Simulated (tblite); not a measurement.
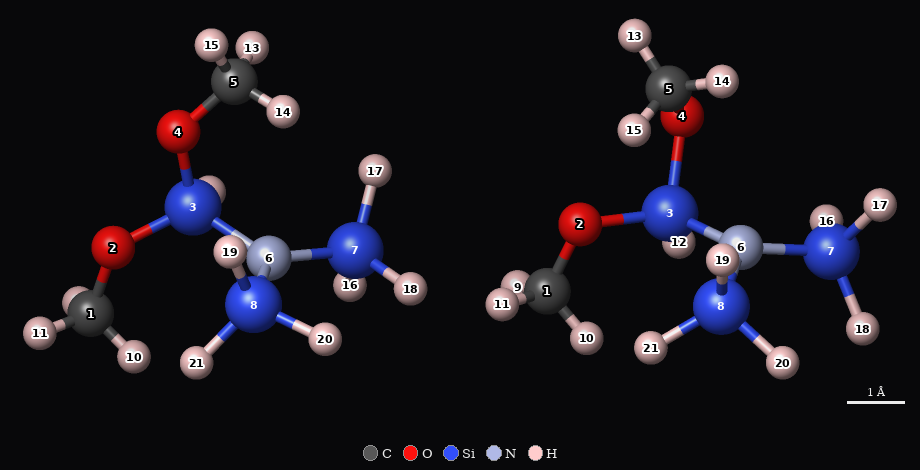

Two geometries of C₂H₁₃NO₂Si₃, drawn at one scale. One is the start of a relaxation, the other its converged end. A ball-and-stick model, seen at a tilt.

Theory: tblite 0.8.0, GFN2-xTB geometry optimisation, gas phase. 

### Which of the two is the end point?

The left one is the relaxed one. After 288 geometry steps the energy has fallen by 99.1 kJ/mol. The largest move after the best rigid fit is that of H15, 1.75 Å. By element the largest moves are H 1.75 Å, O 1.50 Å, C 0.58 Å, Si 0.41 Å, N 0.30 Å. Some distances before and after: Si3–O4 1.755 → 1.614 Å, O2–Si3 1.698 → 1.611 Å, C1–H11 1.130 → 1.091 Å, Si3–N6 1.714 → 1.747 Å. Bond angles that change, for instance: Si3–O4–C5 104.6° → 124.4°, C1–O2–Si3 113.8° → 124.8°, O4–Si3–H12 104.9° → 112.8°. Among other motions, groups turn about O4–C5 by about 145°, Si3–O4 by about 110°.

Timing: the GFN2-xTB geometry optimisation behind this (21 atoms in its input) took 8.1 s on one thread of Intel Xeon at 2.7 GHz, with a peak memory of 0.18 GiB. The host was shared, so the time is rough.
